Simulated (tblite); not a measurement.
## Run report: C4H12AlN, geometry relaxation (part 1 of 3)

- system: C4H12AlN
- method: GFN2-xTB geometry optimisation, gas phase (tblite 0.8.0)

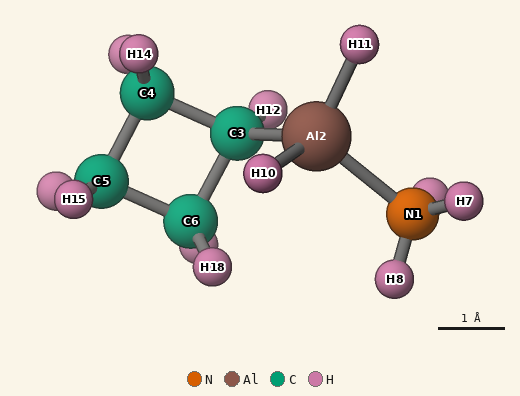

Fig. 1: The input geometry (ball-and-stick view, seen at a tilt; atoms are numbered from 1 in the order of the input). Sticks mark near contacts.

Input:
```
{"job": {"kind": "relax", "xc": "GFN2-xTB", "basis": "xTB"}, "charge": 0, "multiplicity": 1}
N      2.690700    -0.325100    -0.099600
Al     1.237400     0.939100     0.104800
C     -0.354000     0.076500    -0.661000
C     -1.686900     0.733000    -0.359100
C     -2.096600    -0.364200     0.599000
C     -0.810800    -1.080000     0.217100
H      3.570800     0.198900     0.000400
H      2.639100    -1.080200     0.600100
H      2.599100    -0.712400    -1.069100
H      0.956000     1.258000     1.651900
H      1.686500     2.255700    -0.647400
H     -0.261400    -0.201100    -1.721900
H     -2.334900     0.679700    -1.252500
H     -1.655100     1.753000     0.026900
H     -2.153600     0.010600     1.631800
H     -2.968100    -0.983400     0.274500
H     -0.933100    -1.982400    -0.393600
H     -0.134100    -1.169500     1.085900
```

The first line tells a small driver script what to run in tblite; the rest is the geometry in Å.

Machine: 1 CPU thread, shared host.

Launched with:
```bash
OMP_NUM_THREADS=1 python <driver script> task.json out
```

Log:
```
step      E/eV     max force
  0    -506.81455    2.427
  1    -507.00970    1.799
  2    -507.18081    0.935
  3    -507.28361    0.739
  4    -507.33603    0.498
  5    -507.35731    0.363
  6    -507.37134    0.233
  7    -507.38010    0.214
  8    -507.38469    0.190
  9    -507.38833    0.191
 10    -507.39202    0.162
 11    -507.39518    0.166
 12    -507.39789    0.213
 13    -507.40027    0.179
 14    -507.40207    0.086
 15    -507.40319    0.080
 16    -507.40394    0.068
 17    -507.40450    0.067
 18    -507.40487    0.039
 19    -507.40511    0.033
 20    -507.40531    0.042
 21    -507.40554    0.041
 22    -507.40581    0.042
 23    -507.40612    0.054
 24    -507.40641    0.048
 25    -507.40665    0.038
 26    -507.40686    0.037
 27    -507.40707    0.039
 28    -507.40731    0.047
 29    -507.40759    0.050
 30    -507.40792    0.064
 31    -507.40832    0.060
 32    -507.40878    0.065
 33    -507.40924    0.059
 34    -507.40963    0.049
 35    -507.40996    0.053
 36    -507.41034    0.065
 37    -507.41079    0.066
 38    -507.41122    0.050
 39    -507.41154    0.034
 40    -507.41177    0.034
 41    -507.41198    0.045
 42    -507.41217    0.047
 43    -507.41234    0.036
 44    -507.41248    0.030
 45    -507.41261    0.038
 46    -507.41277    0.033
 47    -507.41296    0.028
 48    -507.41304    0.027
 49    -507.41314    0.022
 50    -507.41325    0.023
 51    -507.41339    0.025
 52    -507.41352    0.028
 53    -507.41367    0.032
 54    -507.41389    0.047
 55    -507.41426    0.061
 56    -507.41476    0.062
 57    -507.41529    0.047
 58    -507.41573    0.044
 59    -507.41611    0.042
 60    -507.41661    0.070
 61    -507.41724    0.119
 62    -507.41668    0.213
 63    -507.41858    0.086
 64    -507.41920    0.061
 65    -507.41987    0.122
 66    -507.42030    0.033
 67    -507.42047    0.033
 68    -507.42107    0.073
 69    -507.42140    0.042
 70    -507.42184    0.037
 71    -507.42227    0.048
 72    -507.42271    0.055
 73    -507.42317    0.056
 74    -507.42378    0.056
 75    -507.42443    0.053
 76    -507.42474    0.090
 77    -507.42520    0.050
 78    -507.42548    0.043
 79    -507.42578    0.031
 80    -507.42595    0.037
 81    -507.42616    0.041
 82    -507.42629    0.034
 83    -507.42642    0.039
 84    -507.42656    0.030
 85    -507.42679    0.048
 86    -507.42737    0.064
 87    -507.42793    0.070
 88    -507.42893    0.072
 89    -507.42985    0.070
 90    -507.43016    0.141
 91    -507.43135    0.083
 92    -507.43209    0.085
 93    -507.43438    0.077
 94    -507.43534    0.073
 95    -507.43611    0.053
 96    -507.43643    0.048
 97    -507.43670    0.047
 98    -507.43705    0.052
 99    -507.43734    0.051
100    -507.43758    0.060
101    -507.43780    0.043
102    -507.43805    0.043
103    -507.43832    0.032
104    -507.43863    0.037
105    -507.43893    0.039
106    -507.43921    0.043
107    -507.43946    0.044
108    -507.43979    0.050
109    -507.44030    0.072
110    -507.44101    0.076
111    -507.44163    0.074
112    -507.44201    0.069
113    -507.44223    0.056
114    -507.44241    0.048
115    -507.44265    0.037
116    -507.44295    0.052
117    -507.44322    0.046
118    -507.44353    0.046
119    -507.44390    0.049
120    -507.44437    0.048
121    -507.44491    0.062
122    -507.44548    0.074
123    -507.44597    0.071
124    -507.44639    0.068
125    -507.44682    0.059
126    -507.44741    0.059
127    -507.44796    0.041
128    -507.44825    0.031
129    -507.44839    0.023
130    -507.44847    0.031
131    -507.44856    0.024
132    -507.44869    0.029
133    -507.44900    0.042
134    -507.44936    0.063
135    -507.44991    0.078
136    -507.45052    0.087
137    -507.45119    0.054
138    -507.45184    0.053
139    -507.45251    0.083
140    -507.45324    0.096
141    -507.45414    0.089
142    -507.45508    0.084
143    -507.45557    0.058
144    -507.45599    0.051
145    -507.45624    0.046
146    -507.45641    0.055
147    -507.45659    0.034
148    -507.45682    0.042
149    -507.45715    0.043
150    -507.45745    0.053
151    -507.45780    0.042
152    -507.45823    0.045
153    -507.45886    0.072
154    -507.45969    0.076
155    -507.46081    0.099
156    -507.46186    0.124
157    -507.46423    0.118
158    -507.46725    0.150
159    -507.47150    0.226
160    -507.47335    0.126
161    -507.47540    0.087
162    -507.47513    0.313
163    -507.47735    0.106
164    -507.47805    0.078
165    -507.47925    0.056
166    -507.47959    0.053
167    -507.47997    0.077
168    -507.48030    0.050
169    -507.48083    0.056
170    -507.48124    0.045
171    -507.48154    0.071
172    -507.48181    0.040
173    -507.48206    0.038
174    -507.48232    0.041
175    -507.48273    0.051
176    -507.48303    0.058
177    -507.48337    0.047
178    -507.48360    0.036
179    -507.48382    0.042
180    -507.48402    0.045
181    -507.48425    0.039
182    -507.48450    0.043
183    -507.48475    0.031
184    -507.48496    0.048
185    -507.48524    0.032
186    -507.48548    0.032
187    -507.48567    0.027
188    -507.48581    0.030
189    -507.48592    0.028
190    -507.48601    0.024
191    -507.48608    0.015
192    -507.48614    0.013
193    -507.48619    0.014
194    -507.48627    0.021
195    -507.48634    0.023
196    -507.48639    0.023
197    -507.48643    0.019
198    -507.48646    0.013
199    -507.48648    0.016
200    -507.48651    0.019
201    -507.48653    0.018
202    -507.48655    0.014
203    -507.48658    0.011
204    -507.48660    0.012
205    -507.48661    0.012
206    -507.48662    0.009
```

Trajectory as extended XYZ (Å, eV, eV/Å), 27 of the 207 frames kept, from step=0 to step=206:
```
18
Properties=species:S:1:pos:R:3:forces:R:3 step=0 energy=-506.81455
N     2.6907   -0.3251   -0.0996    0.4180  -0.6060  -0.4420
Al    1.2374    0.9391    0.1048   -1.0090   2.0860   0.7230
C    -0.3540    0.0765   -0.6610    0.6390   0.0020  -0.4370
C    -1.6869    0.7330   -0.3591   -1.2430   0.8170  -1.4060
C    -2.0966   -0.3642    0.5990   -0.2090  -0.4530  -0.0570
C    -0.8108   -1.0800    0.2171    0.8220  -0.8700   0.4410
H     3.5708    0.1989    0.0004   -0.2490  -0.4120  -0.1140
H     2.6391   -1.0802    0.6001    0.1940   0.2050  -0.4150
H     2.5991   -0.7124   -1.0691    0.3100   0.2450   0.9390
H     0.9560    1.2580    1.6519    0.3880  -0.4210  -0.1850
H     1.6865    2.2557   -0.6474    0.3120  -0.3230  -0.0660
H    -0.2614   -0.2011   -1.7219   -0.3010  -0.1080  -0.1210
H    -2.3349    0.6797   -1.2525    0.0550   0.5770   0.2290
H    -1.6551    1.7530    0.0269   -0.0840  -0.0470   0.0110
H    -2.1536    0.0106    1.6318   -0.1410  -0.5890  -0.3120
H    -2.9681   -0.9834    0.2745    0.2630   0.8370   0.6190
H    -0.9331   -1.9824   -0.3936   -0.0020  -0.2320   0.7670
H    -0.1341   -1.1695    1.0859   -0.1620  -0.7080  -0.1750
18
Properties=species:S:1:pos:R:3:forces:R:3 step=8 energy=-507.38469
N     2.6745   -0.3061   -0.0907    0.0480  -0.0180   0.0000
Al    1.1347    1.1068    0.1366    0.1270   0.1110   0.0880
C    -0.3585    0.0761   -0.6957    0.0190  -0.0500   0.0130
C    -1.7306    0.7438   -0.4239   -0.0500  -0.0200   0.0100
C    -2.0783   -0.3714    0.5668   -0.0060  -0.0430  -0.0080
C    -0.7770   -1.1042    0.2233   -0.0520  -0.0570  -0.0100
H     3.5750    0.1588   -0.0073   -0.0110   0.0570   0.0380
H     2.6614   -1.0792    0.5711   -0.0690   0.0420   0.0490
H     2.6282   -0.7087   -1.0249   -0.0640   0.0610  -0.0240
H     1.0231    1.2183    1.7043    0.1190  -0.0230  -0.1380
H     1.7733    2.2832   -0.6737    0.0540  -0.0330   0.0900
H    -0.2903   -0.2362   -1.7455   -0.0420  -0.0800  -0.0370
H    -2.3879    0.7815   -1.2916   -0.0620   0.0220  -0.0140
H    -1.6835    1.7445    0.0137    0.0120   0.0040   0.0220
H    -2.1400   -0.0463    1.6057    0.0470   0.0330  -0.0530
H    -2.9874   -0.9222    0.3230   -0.0090  -0.0090   0.0200
H    -0.9222   -2.0541   -0.2901   -0.0310  -0.0610  -0.0110
H    -0.1232   -1.2784    1.0874   -0.0300   0.0630  -0.0330
18
Properties=species:S:1:pos:R:3:forces:R:3 step=16 energy=-507.40394
N     2.6718   -0.2882   -0.0839   -0.0200   0.0220   0.0000
Al    1.1465    1.1089    0.1228    0.0430   0.0380   0.0360
C    -0.3635    0.0628   -0.7054   -0.0130  -0.0260  -0.0140
C    -1.7371    0.7360   -0.4325   -0.0210  -0.0150   0.0240
C    -2.0843   -0.3794    0.5570   -0.0070  -0.0020   0.0380
C    -0.7875   -1.1177    0.2141   -0.0220   0.0070   0.0260
H     3.5733    0.1721    0.0088   -0.0100  -0.0010   0.0140
H     2.6325   -1.0556    0.5826   -0.0200   0.0150  -0.0040
H     2.6089   -0.6778   -1.0217    0.0230   0.0020  -0.0040
H     1.0938    1.2095    1.6838    0.0180  -0.0310  -0.0190
H     1.8230    2.2917   -0.6386    0.0020  -0.0140  -0.0110
H    -0.3074   -0.2670   -1.7506   -0.0020  -0.0020  -0.0670
H    -2.4062    0.7926   -1.2910    0.0120  -0.0150  -0.0330
H    -1.6806    1.7300    0.0202    0.0110   0.0140  -0.0050
H    -2.1208   -0.0380    1.5899   -0.0140   0.0020   0.0350
H    -3.0016   -0.9262    0.3373    0.0050   0.0030  -0.0130
H    -0.9341   -2.0771   -0.2853    0.0120   0.0330  -0.0100
H    -0.1356   -1.2703    1.0808    0.0030  -0.0300   0.0090
18
Properties=species:S:1:pos:R:3:forces:R:3 step=24 energy=-507.40641
N     2.6685   -0.2797   -0.0873   -0.0160   0.0180   0.0010
Al    1.1506    1.1108    0.1183    0.0190   0.0030   0.0030
C    -0.3640    0.0611   -0.7064   -0.0170  -0.0160   0.0130
C    -1.7373    0.7334   -0.4315   -0.0180   0.0070   0.0180
C    -2.0852   -0.3773    0.5646    0.0070  -0.0110  -0.0140
C    -0.7891   -1.1170    0.2170   -0.0130  -0.0060   0.0120
H     3.5688    0.1784    0.0246   -0.0030  -0.0140   0.0090
H     2.6083   -1.0420    0.5832   -0.0060   0.0030  -0.0180
H     2.6213   -0.6705   -1.0253    0.0360  -0.0070   0.0060
H     1.1167    1.1890    1.6812    0.0050  -0.0050  -0.0120
H     1.8329    2.2910   -0.6438   -0.0190  -0.0050   0.0000
H    -0.3155   -0.2689   -1.7537    0.0250  -0.0040  -0.0040
H    -2.4028    0.7831   -1.2937   -0.0110  -0.0060   0.0010
H    -1.6776    1.7309    0.0118   -0.0120   0.0260   0.0130
H    -2.1290   -0.0377    1.5999    0.0210  -0.0040  -0.0430
H    -3.0009   -0.9254    0.3388    0.0060   0.0090   0.0070
H    -0.9383   -2.0715   -0.2904   -0.0100   0.0090   0.0080
H    -0.1362   -1.2814    1.0810    0.0050   0.0040   0.0000
18
Properties=species:S:1:pos:R:3:forces:R:3 step=32 energy=-507.40878
N     2.6684   -0.2694   -0.0998    0.0300  -0.0250  -0.0060
Al    1.1539    1.1099    0.1109    0.0180   0.0020  -0.0120
C    -0.3655    0.0634   -0.6996   -0.0290  -0.0320   0.0090
C    -1.7413    0.7345   -0.4309   -0.0340  -0.0200   0.0100
C    -2.0871   -0.3745    0.5679    0.0200  -0.0150   0.0040
C    -0.7934   -1.1176    0.2188   -0.0200  -0.0100   0.0080
H     3.5654    0.1795    0.0639    0.0020  -0.0040   0.0190
H     2.5615   -1.0262    0.5711   -0.0010  -0.0080  -0.0070
H     2.6788   -0.6695   -1.0347    0.0110   0.0020  -0.0070
H     1.1504    1.1594    1.6733    0.0050   0.0210   0.0260
H     1.8207    2.2916   -0.6569   -0.0130   0.0260   0.0050
H    -0.3028   -0.2678   -1.7460   -0.0140   0.0160  -0.0140
H    -2.4088    0.7716   -1.2922    0.0060   0.0070  -0.0180
H    -1.6929    1.7363    0.0068    0.0140  -0.0160  -0.0090
H    -2.1196   -0.0324    1.6024   -0.0210  -0.0070  -0.0340
H    -3.0047   -0.9219    0.3438    0.0310   0.0320   0.0470
H    -0.9531   -2.0692   -0.2914    0.0200   0.0190  -0.0030
H    -0.1388   -1.2914    1.0808   -0.0250   0.0120  -0.0170
18
Properties=species:S:1:pos:R:3:forces:R:3 step=40 energy=-507.41177
N     2.6817   -0.2678   -0.1161    0.0160  -0.0140   0.0060
Al    1.1609    1.1084    0.1021   -0.0140   0.0150  -0.0130
C    -0.3715    0.0631   -0.6951   -0.0080  -0.0110   0.0060
C    -1.7515    0.7295   -0.4350   -0.0090  -0.0060   0.0150
C    -2.0920   -0.3729    0.5728    0.0050  -0.0040   0.0100
C    -0.8026   -1.1207    0.2178   -0.0110   0.0080   0.0060
H     3.5671    0.1703    0.1244   -0.0070  -0.0070   0.0050
H     2.5118   -1.0222    0.5451    0.0060  -0.0130  -0.0160
H     2.7643   -0.6689   -1.0474   -0.0010   0.0200   0.0130
H     1.1961    1.1452    1.6696    0.0050   0.0050  -0.0080
H     1.7908    2.3124   -0.6638   -0.0060   0.0000   0.0150
H    -0.3006   -0.2587   -1.7446   -0.0110  -0.0150   0.0070
H    -2.4156    0.7590   -1.3001    0.0160  -0.0060   0.0130
H    -1.7055    1.7331   -0.0027   -0.0100   0.0040  -0.0200
H    -2.1125   -0.0202    1.6035    0.0170   0.0040  -0.0050
H    -3.0171   -0.9168    0.3761    0.0230   0.0070  -0.0240
H    -0.9620   -2.0689   -0.2992   -0.0010   0.0250   0.0170
H    -0.1505   -1.2977    1.0809   -0.0100  -0.0110  -0.0280
18
Properties=species:S:1:pos:R:3:forces:R:3 step=48 energy=-507.41304
N     2.6889   -0.2683   -0.1186    0.0070  -0.0080  -0.0010
Al    1.1610    1.1098    0.0956    0.0070   0.0030  -0.0040
C    -0.3750    0.0621   -0.6931    0.0120  -0.0060  -0.0050
C    -1.7554    0.7286   -0.4357    0.0060  -0.0050   0.0000
C    -2.0915   -0.3684    0.5788    0.0000  -0.0060  -0.0010
C    -0.8071   -1.1211    0.2193    0.0020   0.0070   0.0000
H     3.5669    0.1619    0.1614   -0.0190  -0.0070   0.0040
H     2.4936   -1.0337    0.5229    0.0040   0.0000  -0.0090
H     2.8053   -0.6565   -1.0517   -0.0050   0.0260   0.0020
H     1.2201    1.1426    1.6616   -0.0090  -0.0050   0.0100
H     1.7732    2.3276   -0.6602   -0.0010  -0.0080  -0.0040
H    -0.3083   -0.2642   -1.7412    0.0140  -0.0010  -0.0090
H    -2.4175    0.7456   -1.3025   -0.0010  -0.0030   0.0130
H    -1.7162    1.7374   -0.0154    0.0040  -0.0030  -0.0080
H    -2.1042   -0.0123    1.6082   -0.0010   0.0010  -0.0080
H    -3.0162   -0.9117    0.3831   -0.0110   0.0030   0.0130
H    -0.9736   -2.0653   -0.3021   -0.0050   0.0120   0.0150
H    -0.1528   -1.3077    1.0779   -0.0030  -0.0010  -0.0100
```

The GFN2-xTB geometry optimisation behind this (18 atoms in its input) took 0.75 s (wall time) on one thread of AMD EPYC 9R45, with a peak memory of 0.18 GiB. The machine was shared with other jobs.
